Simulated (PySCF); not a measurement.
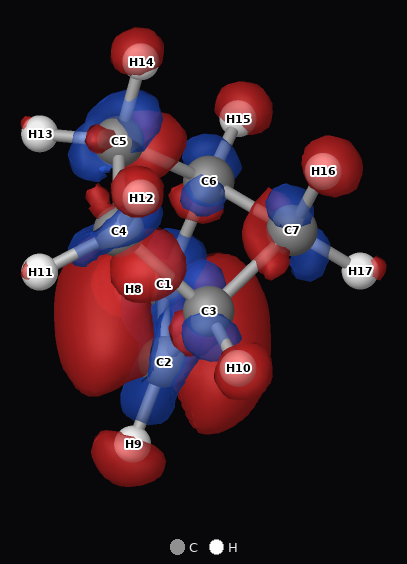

Figure 1: C7H10, SMILES `C1=CC2CCC1C2`. Fukui function f⁻ = ρ(N) − ρ(N−1) at fixed geometry, surfaces at ±0.03 e/Å³ (red positive, blue negative).

Method: B3LYP/def2-SVP; geometry: GFN2-xTB; program: PySCF. No frequency check shows the geometry to be a minimum.

The calculation's input:

```python
import numpy as np
from pyscf import gto, scf, dft
from pyscf.scf import atom_ks, atom_hf
from scipy.linalg import block_diag

def solve(mol, dm0=None, hcore=None):
    mf = (dft.UKS if mol.spin else dft.RKS)(mol, xc='b3lyp')
    mf.grids.level = 3
    mf = mf.density_fit(auxbasis='def2-universal-jkfit')
    mf.conv_tol, mf.max_cycle = 1e-8, 80
    if hcore is not None:
        mf.get_hcore = lambda *args: hcore
    mf.kernel(dm0)
    if not mf.converged:
        mf = mf.newton().run(mf.mo_coeff, mf.mo_occ, max_cycle=30)
    assert mf.converged, 'SCF not converged'
    return mf

mol = gto.M(atom='''
C      1.25625     0.66312    -0.50971
C      1.25625    -0.66308    -0.50976
C      0.08385    -1.11499     0.32226
C     -1.17262    -0.76994    -0.51228
C     -1.17262     0.77000    -0.51222
C      0.08386     1.11497     0.32235
C      0.04200    -0.00012     1.37209
H      1.90514     1.33004    -1.04777
H      1.90513    -1.32996    -1.04788
H      0.11638    -2.14126     0.68037
H     -1.10946    -1.18614    -1.51689
H     -2.06643    -1.16780    -0.03229
H     -1.10946     1.18628    -1.51680
H     -2.06642     1.16783    -0.03220
H      0.11639     2.14122     0.68054
H     -0.86696    -0.00006     1.97166
H      0.91391    -0.00002     2.02483
''', basis='def2-svp', charge=0, spin=0, verbose=4)
mf = solve(mol)
out = dict(e0=mf.e_tot, dm0=mf.make_rdm1(), c=mf.mo_coeff, occ=mf.mo_occ, eps=mf.mo_energy)
for name, dq, spin in [('cation', 1, 1), ('anion', -1, 1)]:
    ion = mol.copy().set(charge=mol.charge + dq, spin=spin).build()
    mi = solve(ion)
    if spin and dq > 0 and mol.nao < 130:
        c, _, stable, _ = mi.stability(return_status=True)
        if not stable:
            mi = solve(ion, mi.make_rdm1(c, mi.mo_occ))
    print(name, 'vertical energy change / eV', (mi.e_tot - mf.e_tot) * 27.211386)
    out.update({'e_' + name: mi.e_tot, 'dm_' + name: mi.make_rdm1(), 's2_' + name: mi.spin_square()[0], 'eps_' + name: mi.mo_energy, 'occ_' + name: mi.mo_occ})
# spherically averaged free atoms, for the promolecule
atm = atom_ks.get_atm_nrks(mol, xc='b3lyp')
pro = block_diag(*[(atm[a[0]][2] * atm[a[0]][3]) @ atm[a[0]][2].T for a in mol._atom])
np.savez('result.npz', pro=pro, **out)
```

Command:

```sh
OMP_NUM_THREADS=1 python input.py
```

The run took 48 s on 1 thread of AMD EPYC 9R45 96-Core Processor (Zen 5), with other jobs on the host, peak memory 0.76 GiB.

Partitions, critical points and surface values were worked out afterwards from this run's density.

### Which atoms respond most to the removal of an electron?

f⁻ (Hirshfeld-condensed) is largest on C1 and C2 (0.19 each); the vertical ionisation energy is 8.87 eV (the stability of the cation's solution wasn't checked). Condensed values hint at sites of electrophilic attack but needn't mark the atom that reacts. Orbital relaxation makes it negative in places (0.28 e in all).

```tsv
atom	f⁻	charge
C1	+0.19	−0.05
C2	+0.19	−0.05
C3	+0.03	−0.02
C4	+0.04	−0.06
C5	+0.04	−0.06
C6	+0.03	−0.02
C7	+0.03	−0.06
H8	+0.07	+0.04
H9	+0.07	+0.04
H10	+0.04	+0.03
H11	+0.03	+0.03
H12	+0.04	+0.03
H13	+0.03	+0.03
H14	+0.04	+0.03
H15	+0.04	+0.03
H16	+0.05	+0.03
H17	+0.03	+0.03
```
